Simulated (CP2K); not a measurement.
# The C K edge of N-methylpyrrole in the gas phase

N-methylpyrrole (C₅H₇N) as a free molecule: its C 1s excitations, computed by linear-response time-dependent DFT in CP2K (PBE with 45 % exact exchange, aug-cc-pVDZ basis) at a relaxed geometry; the core level is corrected by the GW2X method. Each line is drawn as a Gaussian of 0.5 eV full width. Dashed lines mark the ionisation thresholds.

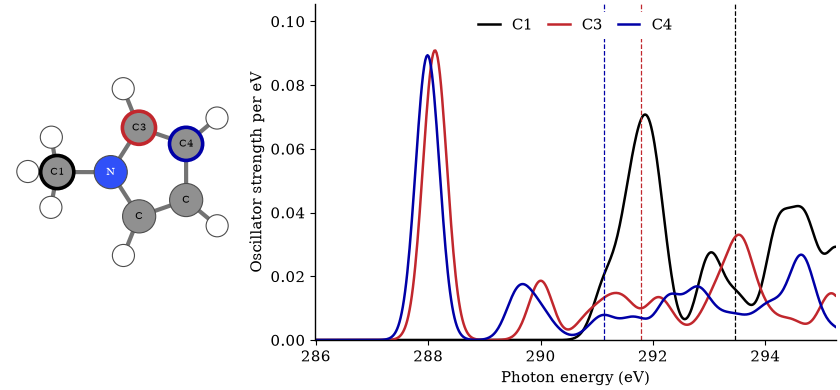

The first maxima lie at 288.0 eV for C4 (bonded to two C and H), 288.1 eV for C3 (bonded to C, N and H) and 291.9 eV for C1 (bonded to N and three H). The level of C1 is the deepest: its ionisation energy, 293.5 eV, exceeds that of C4 by 2.3 eV. C3 and C4 stand for several atoms each with the same bonds; the curves are for one atom. C 1s lines computed in this way lie anywhere from about right to 2.5 eV too high, depending on the molecule; vibrations are left out. Lines above the threshold stand for a continuum and depend on the basis set.

Measured cost: 39 s on 2 threads of Intel Xeon Platinum 8559C (Emerald Rapids), shared host (CP2K, core-level spectrum, PBEh(45%), all-electron, C5H7N, 13 atoms, basis aug-cc-pVDZ).
